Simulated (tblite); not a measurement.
## Saddle-point search of CH9NSn2

- system: CH9NSn2 ((H3Sn)2NMe)
- method: GFN2-xTB saddle search (eigenvector following) and harmonic vibrations, gas phase (tblite 0.8.0)

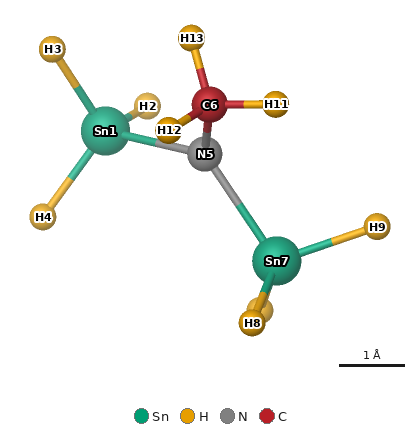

**Figure 1.** The starting structure (ball-and-stick view, seen at a tilt; atoms are numbered from 1 in the order of the input). Sticks mark near contacts. Bond lengths as drawn: C–H 1.09 Å, C–N 1.45 Å, H–Sn 1.66 to 1.67 Å and N–Sn 2.01 Å.

Input file
```
{"job": {"xc": "GFN2-xTB", "basis": "xTB", "kind": "saddle"}, "charge": 0, "multiplicity": 1}
Sn    -0.118106    -0.828262     1.774328
H      0.683858    -2.277056     1.765625
H     -1.715117    -1.004098     2.178367
H      0.667774     0.207521     2.814371
N     -0.102767    -0.149713    -0.120162
C     -1.378151     0.156875    -0.742133
Sn     1.486780     0.659720    -1.036262
H      1.295257     2.310746    -1.169392
H      1.504644    -0.022915    -2.544841
H      2.832251     0.259797    -0.159025
H     -1.277652     0.134136    -1.829466
H     -1.757417     1.142827    -0.462528
H     -2.121355    -0.589579    -0.468882
```

The first line tells a small driver script what to run in tblite; the rest is the geometry in Å.

Run on 1 CPU thread, shared host.

Launched with:
```bash
OMP_NUM_THREADS=1 python <driver script> task.json out
```

Output
```
step      E/eV     max force
  0    -374.88591   0.0344
  1    -374.88826   0.1234
  2    -374.88692   0.0388
  3    -374.88820   0.0303
  4    -374.88966   0.0827
  5    -374.88880   0.0205
  6    -374.88982   0.0194
  7    -374.89119   0.0474
  8    -374.89042   0.0194
  9    -374.89126   0.0227
 10    -374.89214   0.0276
 11    -374.89311   0.0238
 12    -374.89446   0.0390
 13    -374.89611   0.0571
 14    -374.89778   0.0542
 15    -374.89991   0.0656
 16    -374.90185   0.0443
 17    -374.90367   0.0847
 18    -374.90271   0.0233
 19    -374.90376   0.0333
 20    -374.90464   0.0331
 21    -374.90531   0.0117
 22    -374.90593   0.0099
 23    -374.90613   0.0071
 24    -374.90614   0.0022
lowest wavenumbers (cm-1): -118.3 78.4 106.1 140.7 173.6 242.6
```

Trajectory as extended XYZ (Å, eV, eV/Å), 12 frames, from step=0 to step=24
```
13
Properties=species:S:1:pos:R:3:forces:R:3 step=0 energy=-374.88591
Sn   -0.1181   -0.8283    1.7743    0.0130  -0.0030  -0.0010
H     0.6839   -2.2771    1.7656    0.0110  -0.0070   0.0010
H    -1.7151   -1.0041    2.1784    0.0090  -0.0040  -0.0130
H     0.6678    0.2075    2.8144   -0.0180   0.0100   0.0140
N    -0.1028   -0.1497   -0.1202   -0.0070  -0.0110  -0.0020
C    -1.3782    0.1569   -0.7421    0.0140   0.0130  -0.0260
Sn    1.4868    0.6597   -1.0363    0.0040  -0.0090   0.0000
H     1.2953    2.3107   -1.1694    0.0090  -0.0080   0.0090
H     1.5046   -0.0229   -2.5448   -0.0180   0.0140  -0.0130
H     2.8323    0.2598   -0.1590    0.0050   0.0060   0.0080
H    -1.2777    0.1341   -1.8295    0.0030  -0.0230   0.0190
H    -1.7574    1.1428   -0.4625    0.0010   0.0160  -0.0160
H    -2.1214   -0.5896   -0.4689   -0.0260   0.0050   0.0220
13
Properties=species:S:1:pos:R:3:forces:R:3 step=2 energy=-374.88692
Sn   -0.1161   -0.8346    1.7748    0.0030  -0.0010  -0.0030
H     0.6555   -2.3007    1.7543    0.0120  -0.0010   0.0000
H    -1.7149   -0.9822    2.1803    0.0010  -0.0090  -0.0060
H     0.6904    0.1804    2.8190   -0.0100   0.0070   0.0070
N    -0.1006   -0.1393   -0.1123    0.0010  -0.0070   0.0020
C    -1.3746    0.1536   -0.7434    0.0160   0.0030   0.0030
Sn    1.4860    0.6689   -1.0339    0.0010  -0.0030   0.0010
H     1.2845    2.3169   -1.1783    0.0040  -0.0020   0.0100
H     1.5021   -0.0200   -2.5403   -0.0080   0.0090  -0.0060
H     2.8336    0.2898   -0.1501    0.0010  -0.0030  -0.0010
H    -1.2747    0.0943   -1.8281    0.0030  -0.0230  -0.0260
H    -1.7476    1.1498   -0.4960    0.0010   0.0380  -0.0080
H    -2.1236   -0.5771   -0.4459   -0.0250  -0.0080   0.0260
13
Properties=species:S:1:pos:R:3:forces:R:3 step=4 energy=-374.88966
Sn   -0.1142   -0.8452    1.7732    0.0050  -0.0040   0.0010
H     0.6099   -2.3376    1.7295    0.0050   0.0080   0.0010
H    -1.7131   -0.9495    2.1943    0.0030  -0.0080  -0.0040
H     0.7410    0.1345    2.8130   -0.0110  -0.0010  -0.0030
N    -0.1010   -0.1217   -0.1009   -0.0120   0.0070  -0.0050
C    -1.3712    0.1467   -0.7497   -0.0310   0.0080  -0.0290
Sn    1.4825    0.6890   -1.0245    0.0020   0.0000   0.0010
H     1.2612    2.3330   -1.1762    0.0010  -0.0020   0.0080
H     1.5103   -0.0063   -2.5282   -0.0040   0.0070  -0.0020
H     2.8299    0.3297   -0.1320   -0.0010  -0.0040  -0.0040
H    -1.2786   -0.0016   -1.8302   -0.0160  -0.0040   0.0810
H    -1.7205    1.1710   -0.5785    0.0270  -0.0650  -0.0300
H    -2.1363   -0.5421   -0.3898    0.0310   0.0590  -0.0160
13
Properties=species:S:1:pos:R:3:forces:R:3 step=6 energy=-374.88982
Sn   -0.1143   -0.8451    1.7732    0.0010  -0.0020   0.0000
H     0.6106   -2.3366    1.7304    0.0080   0.0040   0.0000
H    -1.7129   -0.9504    2.1934    0.0010  -0.0090  -0.0040
H     0.7388    0.1354    2.8128   -0.0070   0.0020   0.0010
N    -0.1009   -0.1201   -0.1000   -0.0030   0.0000  -0.0010
C    -1.3711    0.1468   -0.7492   -0.0030   0.0020  -0.0040
Sn    1.4828    0.6885   -1.0248    0.0000   0.0000   0.0010
H     1.2628    2.3324   -1.1768    0.0010   0.0000   0.0080
H     1.5089   -0.0066   -2.5287   -0.0040   0.0060  -0.0020
H     2.8303    0.3286   -0.1332    0.0000  -0.0050  -0.0030
H    -1.2779    0.0015   -1.8278   -0.0050  -0.0150   0.0110
H    -1.7223    1.1680   -0.5766    0.0110  -0.0010  -0.0160
H    -2.1349   -0.5425   -0.3928   -0.0020   0.0170   0.0090
13
Properties=species:S:1:pos:R:3:forces:R:3 step=8 energy=-374.89042
Sn   -0.1141   -0.8472    1.7729    0.0010  -0.0010   0.0000
H     0.6031   -2.3426    1.7263    0.0070   0.0030   0.0000
H    -1.7125   -0.9458    2.1957    0.0000  -0.0080  -0.0040
H     0.7467    0.1275    2.8112   -0.0060   0.0020   0.0020
N    -0.1011   -0.1160   -0.0974   -0.0020   0.0010   0.0000
C    -1.3704    0.1457   -0.7502   -0.0020   0.0020  -0.0040
Sn    1.4822    0.6920   -1.0231    0.0000   0.0000   0.0010
H     1.2589    2.3352   -1.1760    0.0010   0.0000   0.0070
H     1.5100   -0.0039   -2.5267   -0.0030   0.0050  -0.0020
H     2.8298    0.3348   -0.1307    0.0000  -0.0040  -0.0020
H    -1.2786   -0.0160   -1.8266   -0.0040  -0.0150   0.0090
H    -1.7171    1.1708   -0.5924    0.0110  -0.0010  -0.0160
H    -2.1370   -0.5347   -0.3831   -0.0020   0.0170   0.0090
13
Properties=species:S:1:pos:R:3:forces:R:3 step=10 energy=-374.89214
Sn   -0.1135   -0.8530    1.7718    0.0010  -0.0020   0.0000
H     0.5842   -2.3582    1.7140    0.0060   0.0030   0.0000
H    -1.7110   -0.9350    2.2014    0.0010  -0.0070  -0.0030
H     0.7681    0.1057    2.8068   -0.0050   0.0000   0.0010
N    -0.1020   -0.1022   -0.0891   -0.0050   0.0040  -0.0020
C    -1.3688    0.1431   -0.7528   -0.0080   0.0030  -0.0080
Sn    1.4807    0.7019   -1.0182    0.0000   0.0000   0.0010
H     1.2497    2.3431   -1.1745    0.0010   0.0010   0.0050
H     1.5122    0.0024   -2.5203   -0.0020   0.0040  -0.0010
H     2.8281    0.3512   -0.1234    0.0000  -0.0030  -0.0020
H    -1.2808   -0.0649   -1.8223   -0.0060  -0.0100   0.0250
H    -1.7039    1.1782   -0.6373    0.0130  -0.0160  -0.0170
H    -2.1429   -0.5123   -0.3561    0.0060   0.0240   0.0020
13
Properties=species:S:1:pos:R:3:forces:R:3 step=13 energy=-374.89611
Sn   -0.1119   -0.8651    1.7687    0.0000  -0.0020  -0.0030
H     0.5745   -2.3762    1.6935    0.0050  -0.0010  -0.0020
H    -1.7087   -0.9404    2.2015   -0.0010  -0.0060  -0.0020
H     0.7861    0.0769    2.8033   -0.0020   0.0000   0.0020
N    -0.1062   -0.0737   -0.0723   -0.0080   0.0080  -0.0020
C    -1.3671    0.1436   -0.7556   -0.0250   0.0040  -0.0170
Sn    1.4781    0.7153   -1.0104    0.0000   0.0010   0.0010
H     1.2393    2.3536   -1.1714    0.0000   0.0010   0.0020
H     1.5118    0.0102   -2.5105   -0.0010   0.0010   0.0000
H     2.8254    0.3705   -0.1138    0.0010   0.0000   0.0000
H    -1.2891   -0.1537   -1.8060   -0.0110   0.0030   0.0560
H    -1.6744    1.1943   -0.7234    0.0170  -0.0490  -0.0170
H    -2.1578   -0.4553   -0.3037    0.0260   0.0410  -0.0170
13
Properties=species:S:1:pos:R:3:forces:R:3 step=15 energy=-374.89991
Sn   -0.1101   -0.8739    1.7660   -0.0010  -0.0050   0.0000
H     0.6271   -2.3624    1.6880    0.0020   0.0050  -0.0020
H    -1.7104   -0.9989    2.1757    0.0050  -0.0060  -0.0030
H     0.7485    0.0865    2.8180   -0.0050  -0.0030   0.0000
N    -0.1116   -0.0569   -0.0620   -0.0090   0.0080  -0.0050
C    -1.3684    0.1552   -0.7535   -0.0300   0.0030  -0.0180
Sn    1.4772    0.7124   -1.0091   -0.0010   0.0000   0.0010
H     1.2469    2.3518   -1.1630    0.0000   0.0000  -0.0010
H     1.4994    0.0116   -2.5118    0.0000  -0.0010   0.0010
H     2.8259    0.3552   -0.1196    0.0000   0.0010   0.0010
H    -1.3079   -0.2089   -1.7844   -0.0120   0.0140   0.0630
H    -1.6413    1.2157   -0.7841    0.0160  -0.0600  -0.0110
H    -2.1754   -0.3874   -0.2602    0.0340   0.0440  -0.0250
13
Properties=species:S:1:pos:R:3:forces:R:3 step=17 energy=-374.90367
Sn   -0.1078   -0.8870    1.7610   -0.0030  -0.0090   0.0070
H     0.7132   -2.3329    1.6809   -0.0050   0.0140   0.0000
H    -1.7102   -1.0959    2.1305    0.0160  -0.0030  -0.0050
H     0.6781    0.1025    2.8447   -0.0080  -0.0100  -0.0050
N    -0.1180   -0.0356   -0.0496   -0.0040   0.0070  -0.0070
C    -1.3712    0.1764   -0.7463   -0.0470   0.0010  -0.0170
Sn    1.4771    0.7038   -1.0106   -0.0020   0.0000   0.0010
H     1.2580    2.3435   -1.1654   -0.0010   0.0000  -0.0030
H     1.4874    0.0002   -2.5127    0.0010  -0.0030   0.0010
H     2.8265    0.3355   -0.1268    0.0010   0.0020   0.0010
H    -1.3401   -0.2660   -1.7482   -0.0140   0.0310   0.0720
H    -1.5964    1.2438   -0.8531    0.0120  -0.0770  -0.0010
H    -2.1966   -0.2883   -0.2043    0.0550   0.0460  -0.0450
13
Properties=species:S:1:pos:R:3:forces:R:3 step=19 energy=-374.90376
Sn   -0.1082   -0.8840    1.7620   -0.0010  -0.0040   0.0030
H     0.7153   -2.3270    1.6878    0.0010   0.0060  -0.0010
H    -1.7096   -1.0941    2.1303    0.0060  -0.0050  -0.0030
H     0.6728    0.1096    2.8448   -0.0050  -0.0040  -0.0010
N    -0.1165   -0.0459   -0.0551   -0.0010   0.0040  -0.0010
C    -1.3710    0.1740   -0.7472   -0.0190   0.0010  -0.0050
Sn    1.4774    0.7019   -1.0117    0.0000   0.0000   0.0000
H     1.2601    2.3433   -1.1542    0.0000  -0.0010  -0.0030
H     1.4850    0.0095   -2.5187    0.0010  -0.0030   0.0010
H     2.8277    0.3258   -0.1325    0.0000   0.0010   0.0010
H    -1.3425   -0.2611   -1.7506   -0.0060   0.0100   0.0280
H    -1.5951    1.2406   -0.8467    0.0050  -0.0270  -0.0030
H    -2.1952   -0.2925   -0.2082    0.0210   0.0210  -0.0150
13
Properties=species:S:1:pos:R:3:forces:R:3 step=21 energy=-374.90531
Sn   -0.1069   -0.8949    1.7574   -0.0010  -0.0020   0.0020
H     0.7656   -2.3087    1.6776    0.0000   0.0030  -0.0010
H    -1.7058   -1.1585    2.1000    0.0040  -0.0030  -0.0020
H     0.6268    0.1095    2.8628   -0.0030  -0.0030  -0.0010
N    -0.1199   -0.0263   -0.0445    0.0000   0.0020  -0.0010
C    -1.3731    0.1920   -0.7392   -0.0060   0.0010  -0.0010
Sn    1.4778    0.6960   -1.0139   -0.0010   0.0000   0.0000
H     1.2618    2.3347   -1.1787   -0.0010  -0.0010  -0.0030
H     1.4862   -0.0169   -2.5120    0.0010  -0.0030   0.0010
H     2.8267    0.3284   -0.1290    0.0000   0.0020   0.0010
H    -1.3624   -0.2820   -1.7247   -0.0020   0.0040   0.0090
H    -1.5726    1.2584   -0.8787    0.0020  -0.0080   0.0000
H    -2.2042   -0.2316   -0.1770    0.0070   0.0080  -0.0050
13
Properties=species:S:1:pos:R:3:forces:R:3 step=24 energy=-374.90614
Sn   -0.1049   -0.9128    1.7488    0.0000   0.0000   0.0000
H     0.8237   -2.2897    1.6567    0.0000   0.0000   0.0000
H    -1.6979   -1.2419    2.0587    0.0000   0.0000   0.0000
H     0.5703    0.0960    2.8859    0.0000   0.0000   0.0000
N    -0.1235    0.0019   -0.0298    0.0000   0.0000   0.0000
C    -1.3765    0.2238   -0.7232   -0.0010   0.0000  -0.0010
Sn    1.4788    0.6854   -1.0192    0.0000   0.0000   0.0000
H     1.2490    2.3131   -1.2507    0.0000   0.0000   0.0000
H     1.5082   -0.0866   -2.4884    0.0000   0.0000   0.0000
H     2.8230    0.3619   -0.1101    0.0000   0.0000   0.0000
H    -1.3838   -0.2743   -1.6967    0.0000   0.0010   0.0020
H    -1.5545    1.2901   -0.8878    0.0000  -0.0020   0.0000
H    -2.2119   -0.1668   -0.1443    0.0010   0.0010  -0.0010
```

Key numbers

| quantity | value |
| --- | --- |
| outcome | converged |
| total energy | −374.9061 eV |
| point group | Cs |
| wall time | 3 s |
| peak memory | 0.19 GiB |

Hardware used: one thread of Arm Neoverse V2. The machine was shared with other jobs.
